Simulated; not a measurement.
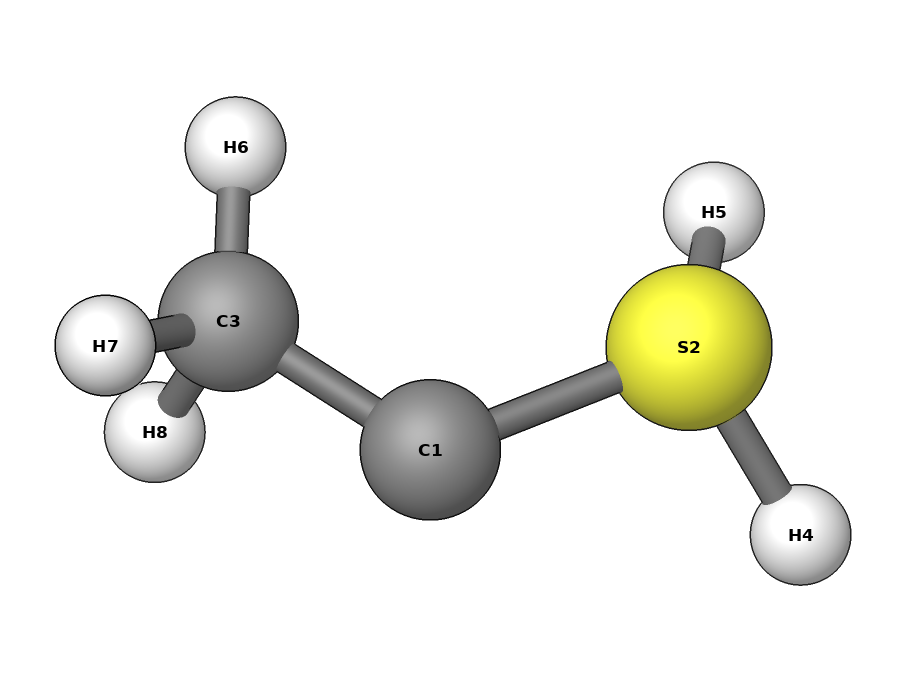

State: charge +1, singlet. The geometry was computed by an optimisation with PBE0-D4/def2-TZVP. No frequency run is at hand to confirm it as a minimum.

How are the neighbours of atom 1 arranged?

C1 has 2 neighbours (S2 at 1.70, C3 at 1.43 Å); the arrangement is bent.

What is the geometry at C3?

C3 has 4 neighbours (C1 at 1.43, H6 at 1.09, H7 at 1.10, H8 at 1.12 Å); the arrangement is tetrahedral.

What is the geometry at S2?

S2 has 3 neighbours (C1 at 1.70, H4 at 1.35, H5 at 1.38 Å); the arrangement is trigonal pyramidal.

The PBE0-D4/def2-TZVP run behind this (8 atoms in its input) needed 32 s of wall time on 2 threads of Arm Neoverse V2. The host was shared, and the program was a development build.
